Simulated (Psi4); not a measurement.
## Geometry relaxation of SiH₃Br

The run: geometry relaxation of SiH₃Br, SMILES [SiH3]Br. Method and program: SVWN-RPA/3-21G, RKS (Psi4 1.11).

The geometry comes from this level: PBE0-D4/def2-TZVP (4 decimals).

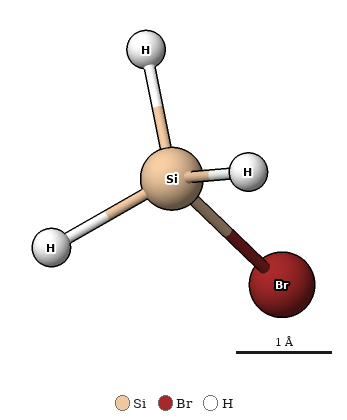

Figure 1. The structure as given in the input (ball-and-stick view, seen at a tilt).

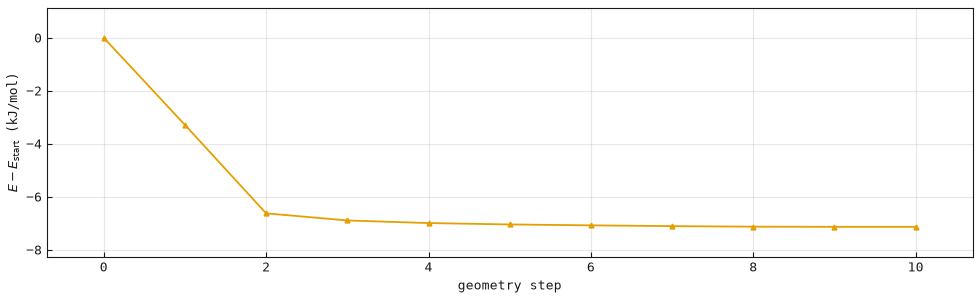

Figure 2. Progress of the relaxation, step by step (steps are counted from 0).

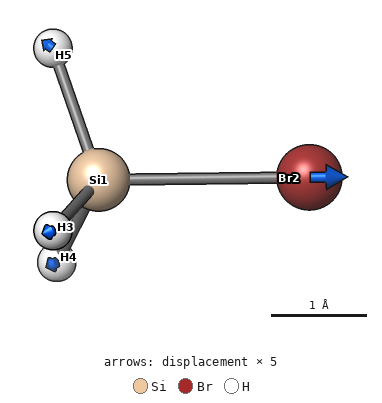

Figure 3. The starting structure with the displacements as blue arrows, magnified 5 times (ball-and-stick view, seen at a tilt). The two geometries are laid on each other by the best rigid fit. Over 10 geometry steps the energy falls by 7.13 kJ/mol. The largest force component goes from 1.2 to 0.0018 eV/Å. The atom that moves furthest after the best rigid fit is Br2 (0.083 Å). By element the largest moves are Br 0.083 Å, H 0.031 Å, Si 0.008 Å. Among the contacts that change: Si1–Br2 2.219 → 2.311 Å, Si1–H3 1.481 → 1.503 Å. (Atoms are counted from 1 in the order of the input.)

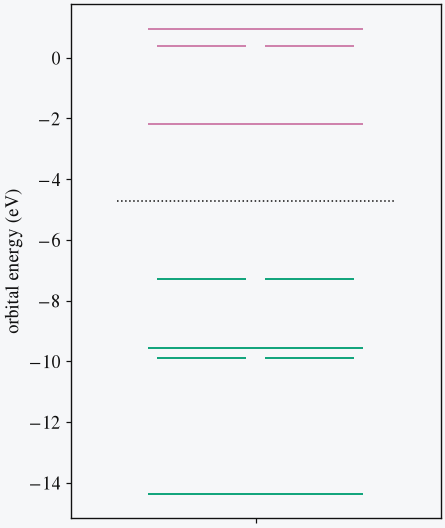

Figure 4. Orbital energies near the frontier; the dotted line parts filled from empty levels, and levels within 0.02 eV of each other stand side by side. Highest filled −7.28 eV, lowest empty −2.18 eV, 5.10 eV apart.

The input that produced these results follows, with the program's output.

## Input (run_ase.py)
```python
import numpy as np
from ase.calculators.psi4 import Psi4
from ase.io import read
from ase.optimize import LBFGS

atoms = read('brh3si.sdf')
calc = Psi4(atoms=atoms, method='svwn', basis='3-21G', memory='1600MB', num_threads=1, charge=0, multiplicity=1, label='calc')
calc.psi4.set_options({'df_basis_scf': 'def2-universal-jkfit'})
atoms.calc = calc

opt = LBFGS(atoms)
done = opt.run(fmax=0.01, steps=40)
print('converged:', done)
for s, p in zip(atoms.symbols, atoms.positions):
    print(f'{s:2s} {p[0]:12.6f} {p[1]:12.6f} {p[2]:12.6f}')
```

## File brh3si.sdf
```

     RDKit          3D

  5  4  0  0  0  0  0  0  0  0999 V2000
   -0.1474    0.0561   -0.0432 Si  0  0  0  0  0  4  0  0  0  0  0  0
    1.8530   -0.7051    0.5433 Br  0  0  0  0  0  0  0  0  0  0  0  0
   -1.0646   -0.1052    1.1079 H   0  0  0  0  0  0  0  0  0  0  0  0
   -0.6256   -0.7313   -1.2023 H   0  0  0  0  0  0  0  0  0  0  0  0
   -0.0155    1.4856   -0.4056 H   0  0  0  0  0  0  0  0  0  0  0  0
  2  1  1  0
  3  1  1  0
  4  1  1  0
  5  1  1  0
M  END
$$$$
```

Launch command:
```bash
python run_ase.py
```

## What the program printed
```
gradient() will perform analytic gradient computation.

   => Loading Basis Set <=

    Name: 3-21G
    Role: ORBITAL
    Keyword: BASIS

         ---------------------------------------------------------
                                   SCF
                              RKS Reference
                        1 Threads,   1525 MiB Core
         ---------------------------------------------------------

  ==> Geometry <==

    Molecular point group: c1
    Full point group: C1

    Geometry (in Angstrom), charge = 0, multiplicity = 1:

       Center              X                  Y                   Z               Mass
    ------------   -----------------  -----------------  -----------------  -----------------
         SI          -1.483538540434     0.564539878779    -0.434938184126    27.976926534650
         BR           0.599467644269    -0.228119350880     0.175749696806    78.918337600000
         H           -2.422252067198     0.404747112675     0.728506179583     1.007825032230
         H           -1.977463826957    -0.229641304683    -1.612070900741     1.007825032230
         H           -1.359360322502     2.016454394116    -0.804863554376     1.007825032230

  Running in c1 symmetry.

  Rotational constants: A =      2.75175  B =      0.13225  C =      0.13225 [cm^-1]
  Rotational constants: A =  82495.48198  B =   3964.87889  C =   3964.87842 [MHz]
  Nuclear repulsion =  145.349890874888473

  Charge       = 0
  Multiplicity = 1
  Electrons    = 52
  Nalpha       = 26
  Nbeta        = 26

  ==> Algorithm <==

  SCF Algorithm Type is DF.
  DIIS enabled.
  MOM disabled.
  Fractional occupation disabled.
  Guess Type is SAD.
  Energy threshold   = 1.00e-08
  Density threshold  = 1.00e-08
  Integral threshold = 1.00e-12

  ==> Primary Basis <==

  Basis Set: 3-21G
    Blend: 3-21G
    Number of shells: 23
    Number of basis functions: 42
    Number of Cartesian functions: 42
    Spherical Harmonics?: false
    Max angular momentum: 2

  ==> DFT Potential <==

   => LibXC <=

    Version 7.1.2

   => Composite Functional: SVWN <=

    Slater exchange
    Vosko, Wilk & Nusair (VWN5_RPA)

    Deriv               =              1
    GGA                 =          FALSE
    Meta                =          FALSE

    Exchange Hybrid     =          FALSE
    MP2 Hybrid          =          FALSE

   => Exchange Functionals <=

    1.0000         XC_LDA_X

   => Correlation Functionals <=

    1.0000   XC_LDA_C_VWN_RPA

   => LibXC Density Thresholds  <==

    XC_LDA_C_VWN_RPA:  1.00E-15
    XC_LDA_X:  1.00E-15

   => Molecular Quadrature <=

    Radial Scheme          =       TREUTLER
    Pruning Scheme         =           NONE
    Nuclear Scheme         =       TREUTLER

    Blocking Scheme        =         OCTREE
    BS radius alpha        =              1
    Pruning alpha          =              1
    Radial Points          =             75
    Spherical Points       =            302
    Total Points           =         107453
    Total Blocks           =            881
    Max Points             =            255
    Max Functions          =             42
    Weights Tolerance      =       1.00E-15

   => Loading Basis Set <=

    Name: DEF2-UNIVERSAL-JKFIT
    Role: JKFIT
    Keyword: DF_BASIS_SCF

  ==> Integral Setup <==

  DFHelper Memory: AOs need 0.011 GiB; user supplied 1.097 GiB.
  SCF_SUBTYPE=INCORE selected. In-core MEM_DF algorithm will be used.
  Using in-core AOs.

  ==> MemDFJK: Density-Fitted J/K Matrices <==

    J tasked:                   Yes
    K tasked:                    No
    wK tasked:                   No
    Memory [MiB]:              1123
    Algorithm:                 Core
    Schwarz Cutoff:           1E-12
    Mask sparsity (%):       4.7619
    Fitting Condition:        1E-10

   => Auxiliary Basis Set <=

  Basis Set: DEF2-UNIVERSAL-JKFIT
    Blend: DEF2-UNIVERSAL-JKFIT
    Number of shells: 116
    Number of basis functions: 586
    Number of Cartesian functions: 586
    Spherical Harmonics?: false
    Max angular momentum: 5

  Cached 100.0% of DFT collocation blocks in 0.021 [GiB].

  Minimum eigenvalue in the overlap matrix is 4.6732681264E-03.
  Reciprocal condition number of the overlap matrix is 1.3262489958E-03.
    Using symmetric orthogonalization.

  ==> Pre-Iterations <==

  SCF Guess: Superposition of Atomic Densities via on-the-fly atomic UHF (no occupation information).

   -------------------------
    Irrep   Nso     Nmo
   -------------------------
     A         42      42
   -------------------------
    Total      42      42
   -------------------------

  ==> Iterations <==

                           Total Energy        Delta E     RMS |[F,P]|

   @DF-RKS iter SAD: -2846.41214797797284   -2.84641e+03   0.00000e+00
   @DF-RKS iter   1: -2847.74016599824972   -1.32802e+00   1.24882e-02 DIIS/ADIIS
   @DF-RKS iter   2: -2847.70409213140692    3.60739e-02   1.16176e-02 DIIS/ADIIS
   @DF-RKS iter   3: -2847.85335912676146   -1.49267e-01   2.98605e-03 DIIS/ADIIS
   @DF-RKS iter   4: -2847.86814542534012   -1.47863e-02   7.68393e-04 DIIS/ADIIS
   @DF-RKS iter   5: -2847.86893469654888   -7.89271e-04   1.27397e-04 DIIS/ADIIS
   @DF-RKS iter   6: -2847.86896343587705   -2.87393e-05   1.01448e-05 DIIS
   @DF-RKS iter   7: -2847.86896356476336   -1.28886e-07   8.66441e-07 DIIS
   @DF-RKS iter   8: -2847.86896356621537   -1.45201e-09   8.13865e-08 DIIS
   @DF-RKS iter   9: -2847.86896356622765   -1.22782e-11   3.99821e-09 DIIS
  Energy and wave function converged.

  ==> Post-Iterations <==

   Electrons on quadrature grid:
      Ntotal   =   51.9999806266 ; deviation = -1.937e-05

    Orbital Energies [Eh]
    ---------------------

    Doubly Occupied:

       1A   -476.866489     2A    -64.697174     3A    -61.320577
       4A    -55.064202     5A    -55.060125     6A    -55.060125
       7A     -8.296369     8A     -6.157849     9A     -6.143962
      10A     -6.143962    11A     -5.045236    12A     -3.489716
      13A     -3.485520    14A     -3.485520    15A     -2.354694
      16A     -2.350817    17A     -2.350817    18A     -2.340698
      19A     -2.340683    20A     -0.726408    21A     -0.528037
      22A     -0.363131    23A     -0.363131    24A     -0.351672
      25A     -0.267712    26A     -0.267712

    Virtual:

      27A     -0.080204    28A      0.014529    29A      0.014530
      30A      0.035229    31A      0.228819    32A      0.237135
      33A      0.237137    34A      0.271810    35A      0.550902
      36A      0.588473    37A      0.588474    38A      0.761534
      39A      1.004344    40A      1.005817    41A      1.005818
      42A     23.864255

    Final Occupation by Irrep:
              A
    DOCC [    26 ]
    NA   [    26 ]
    NB   [    26 ]

  @DF-RKS Final Energy: -2847.86896356622765

   => Energetics <=

    Nuclear Repulsion Energy =            145.3498908748884730
    One-Electron Energy =               -4262.1360297604142033
    Two-Electron Energy =                1378.5753620793473146
    DFT Exchange-Correlation Energy =    -109.6581867600498583
    Empirical Dispersion Energy =           0.0000000000000000
    VV10 Nonlocal Energy =                  0.0000000000000000
    Total Energy =                      -2847.8689635662276487

Computation Completed

Properties will be evaluated at   0.000000,   0.000000,   0.000000 [a0]

Properties computed using the SCF density matrix

 Multipole Moments:

 ------------------------------------------------------------------------------------
     Multipole            Electronic (a.u.)      Nuclear  (a.u.)        Total (a.u.)
 ------------------------------------------------------------------------------------

 L = 1.  Multiply by 2.5417464519 to convert [e a0] to [Debye]
 Dipole X            :          9.8410242          -10.4827799           -0.6417557
 Dipole Y            :         -3.7448971            3.9891008            0.2442037
 Dipole Z            :          2.8851653           -3.0733059           -0.1881406
 Magnitude           :                                                    0.7119569

 ------------------------------------------------------------------------------------

	total time  =          1 seconds =       0.02 minutes

         ------------------------------------------------------------
                                   SCF GRAD
         ------------------------------------------------------------

  ==> Geometry <==

    Molecular point group: c1
    Full point group: C1

    Geometry (in Angstrom), charge = 0, multiplicity = 1:

       Center              X                  Y                   Z               Mass
    ------------   -----------------  -----------------  -----------------  -----------------
         SI          -1.483538540434     0.564539878779    -0.434938184126    27.976926534650
         BR           0.599467644269    -0.228119350880     0.175749696806    78.918337600000
         H           -2.422252067198     0.404747112675     0.728506179583     1.007825032230
         H           -1.977463826957    -0.229641304683    -1.612070900741     1.007825032230
         H           -1.359360322502     2.016454394116    -0.804863554376     1.007825032230

  Nuclear repulsion =  145.349890874888473

  ==> Basis Set <==

  Basis Set: 3-21G
    Blend: 3-21G
    Number of shells: 23
    Number of basis functions: 42
    Number of Cartesian functions: 42
    Spherical Harmonics?: false
    Max angular momentum: 2

  ==> DFJKGrad: Density-Fitted SCF Gradients <==

    Gradient:                    1
    J tasked:                  Yes
    K tasked:                   No
    wK tasked:                  No
    Integrals threads:           1
    Memory [MiB]:             1144
    Schwarz Cutoff:          1E-12
    Fitting Condition:       1E-10

   => Auxiliary Basis Set <=

  Basis Set: DEF2-UNIVERSAL-JKFIT
    Blend: DEF2-UNIVERSAL-JKFIT
    Number of shells: 116
    Number of basis functions: 586
    Number of Cartesian functions: 586
    Spherical Harmonics?: false
    Max angular momentum: 5

  ==> DFT Potential <==

   => LibXC <=

    Version 7.1.2

   => Composite Functional: SVWN <=

    Slater exchange
    Vosko, Wilk & Nusair (VWN5_RPA)

    Deriv               =              1
    GGA                 =          FALSE
    Meta                =          FALSE

    Exchange Hybrid     =          FALSE
    MP2 Hybrid          =          FALSE

   => Exchange Functionals <=

    1.0000         XC_LDA_X

   => Correlation Functionals <=

    1.0000   XC_LDA_C_VWN_RPA

   => LibXC Density Thresholds  <==

    XC_LDA_C_VWN_RPA:  1.00E-15
    XC_LDA_X:  1.00E-15

   => Molecular Quadrature <=

    Radial Scheme          =       TREUTLER
    Pruning Scheme         =           NONE
    Nuclear Scheme         =       TREUTLER

    Blocking Scheme        =         OCTREE
    BS radius alpha        =              1
    Pruning alpha          =              1
    Radial Points          =             75
    Spherical Points       =            302
    Total Points           =         107453
    Total Blocks           =            881
    Max Points             =            255
    Max Functions          =             42
    Weights Tolerance      =       1.00E-15

  -Total Gradient:
     Atom            X                  Y                   Z
    ------   -----------------  -----------------  -----------------
       1        0.000013165192    -0.000005915083     0.000004975365
       2       -0.000035210116     0.000014099038    -0.000010595145
       3       -0.000005157165     0.000010675324    -0.000017299479
       4       -0.000013121536     0.000016368850     0.000008979271
       5       -0.000020487089    -0.000010029947    -0.000001967217

	total time  =          0 seconds =       0.00 minutes
```

## Standard output
```
Step     Time          Energy          fmax
LBFGS:    0 08:30:42   -77494.387774        1.362497
LBFGS:    1 08:30:43   -77494.421863        0.904635
LBFGS:    2 08:30:45   -77494.456438        0.193019
LBFGS:    3 08:30:47   -77494.459220        0.198269
LBFGS:    4 08:30:50   -77494.460240        0.129266
LBFGS:    5 08:30:52   -77494.460784        0.062754
LBFGS:    6 08:30:54   -77494.461136        0.061140
LBFGS:    7 08:30:55   -77494.461443        0.052084
LBFGS:    8 08:30:57   -77494.461653        0.042384
LBFGS:    9 08:31:00   -77494.461711        0.013383
LBFGS:   10 08:31:01   -77494.461714        0.002025
converged: True
Si    -0.154720     0.058894    -0.045326
Br     1.928286    -0.733765     0.565362
H     -1.093434    -0.100899     1.118119
H     -0.648646    -0.735287    -1.222459
H     -0.030542     1.510808    -0.415251
```

## Trajectory as extended XYZ (Å, eV, eV/Å), 11 frames, from step=0 to step=10
```
5
Properties=species:S:1:pos:R:3:forces:R:3 step=0 energy=-77494.38841
Si   -0.1474    0.0561   -0.0432   -0.6257   0.2380  -0.1827
Br    1.8530   -0.7051    0.5432    1.2281  -0.4674   0.3600
H    -1.0646   -0.1052    1.1079   -0.3298  -0.0073   0.2729
H    -0.6256   -0.7313   -1.2023   -0.2157  -0.1708  -0.3289
H    -0.0155    1.4856   -0.4056   -0.0567   0.4074  -0.1210
5
Properties=species:S:1:pos:R:3:forces:R:3 step=1 energy=-77494.42249
Si   -0.1666    0.0634   -0.0489   -0.2730   0.1039  -0.0798
Br    1.8603   -0.7079    0.5454    0.8154  -0.3104   0.2390
H    -1.0795   -0.1014    1.1088   -0.2897  -0.0024   0.2289
H    -0.6389   -0.7298   -1.2100   -0.1926  -0.1411  -0.2819
H    -0.0266    1.4953   -0.4104   -0.0578   0.3493  -0.1055
5
Properties=species:S:1:pos:R:3:forces:R:3 step=2 energy=-77494.45707
Si   -0.2026    0.0771   -0.0594    0.1741  -0.0662   0.0507
Br    1.8743   -0.7132    0.5495    0.1370  -0.0522   0.0401
H    -1.1157   -0.0927    1.1122   -0.1404   0.0147   0.0671
H    -0.6707   -0.7274   -1.2295   -0.1068  -0.0330  -0.1088
H    -0.0523    1.5198   -0.4219   -0.0605   0.1356  -0.0482
5
Properties=species:S:1:pos:R:3:forces:R:3 step=3 energy=-77494.45985
Si   -0.2089    0.0795   -0.0612    0.1788  -0.0679   0.0522
Br    1.8769   -0.7142    0.5502    0.0217  -0.0083   0.0063
H    -1.1271   -0.0900    1.1133   -0.0736   0.0202   0.0006
H    -0.6808   -0.7265   -1.2356   -0.0666   0.0104  -0.0352
H    -0.0605    1.5275   -0.4255   -0.0572   0.0447  -0.0228
5
Properties=species:S:1:pos:R:3:forces:R:3 step=4 energy=-77494.46087
Si   -0.2095    0.0797   -0.0614    0.1165  -0.0443   0.0341
Br    1.8773   -0.7144    0.5504   -0.0033   0.0012  -0.0010
H    -1.1339   -0.0881    1.1133   -0.0251   0.0216  -0.0411
H    -0.6870   -0.7255   -1.2388   -0.0354   0.0364   0.0139
H    -0.0658    1.5316   -0.4276   -0.0498  -0.0162  -0.0049
5
Properties=species:S:1:pos:R:3:forces:R:3 step=5 energy=-77494.46141
Si   -0.2077    0.0790   -0.0609    0.0394  -0.0150   0.0117
Br    1.8768   -0.7142    0.5502    0.0115  -0.0044   0.0033
H    -1.1379   -0.0866    1.1122    0.0053   0.0200  -0.0592
H    -0.6909   -0.7241   -1.2400   -0.0134   0.0466   0.0396
H    -0.0697    1.5331   -0.4288   -0.0396  -0.0482   0.0056
5
Properties=species:S:1:pos:R:3:forces:R:3 step=6 energy=-77494.46177
Si   -0.2056    0.0783   -0.0603   -0.0174   0.0066  -0.0050
Br    1.8762   -0.7139    0.5500    0.0329  -0.0126   0.0096
H    -1.1401   -0.0853    1.1102    0.0174   0.0156  -0.0565
H    -0.6935   -0.7221   -1.2398   -0.0016   0.0427   0.0437
H    -0.0729    1.5330   -0.4293   -0.0281  -0.0534   0.0092
5
Properties=species:S:1:pos:R:3:forces:R:3 step=7 energy=-77494.46208
Si   -0.2043    0.0778   -0.0599   -0.0470   0.0179  -0.0137
Br    1.8758   -0.7138    0.5499    0.0433  -0.0165   0.0127
H    -1.1420   -0.0837    1.1073    0.0174   0.0091  -0.0382
H    -0.6962   -0.7195   -1.2389    0.0040   0.0281   0.0322
H    -0.0766    1.5319   -0.4297   -0.0146  -0.0395   0.0080
5
Properties=species:S:1:pos:R:3:forces:R:3 step=8 energy=-77494.46228
Si   -0.2045    0.0779   -0.0600   -0.0382   0.0146  -0.0112
Br    1.8760   -0.7139    0.5500    0.0312  -0.0119   0.0091
H    -1.1439   -0.0820    1.1042    0.0086   0.0022  -0.0126
H    -0.6988   -0.7168   -1.2379    0.0041   0.0087   0.0121
H    -0.0803    1.5307   -0.4301   -0.0026  -0.0148   0.0036
5
Properties=species:S:1:pos:R:3:forces:R:3 step=9 energy=-77494.46234
Si   -0.2057    0.0783   -0.0603   -0.0121   0.0046  -0.0035
Br    1.8765   -0.7141    0.5501    0.0105  -0.0040   0.0031
H    -1.1448   -0.0813    1.1030    0.0018  -0.0005   0.0002
H    -0.7001   -0.7157   -1.2375    0.0016  -0.0004   0.0007
H    -0.0820    1.5303   -0.4303    0.0013  -0.0009   0.0003
5
Properties=species:S:1:pos:R:3:forces:R:3 step=10 energy=-77494.46235
Si   -0.2063    0.0785   -0.0605   -0.0007   0.0003  -0.0003
Br    1.8767   -0.7141    0.5502    0.0018  -0.0007   0.0005
H    -1.1450   -0.0813    1.1030    0.0003  -0.0006   0.0009
H    -0.7002   -0.7156   -1.2376    0.0007  -0.0008  -0.0005
H    -0.0821    1.5304   -0.4304    0.0010   0.0005   0.0001
```

## Results in brief

- outcome: converged
- total energy: −2847.868964 hartree
- basis functions: 42
- HOMO: −7.28 eV
- LUMO: −2.18 eV
- dipole moment: 1.81 D
- hardware: 1 thread of Intel Xeon @ 2.60GHz (Ice Lake), 24 GiB of memory available, shared host
- wall time: 23 s
- peak memory: 0.42 GiB
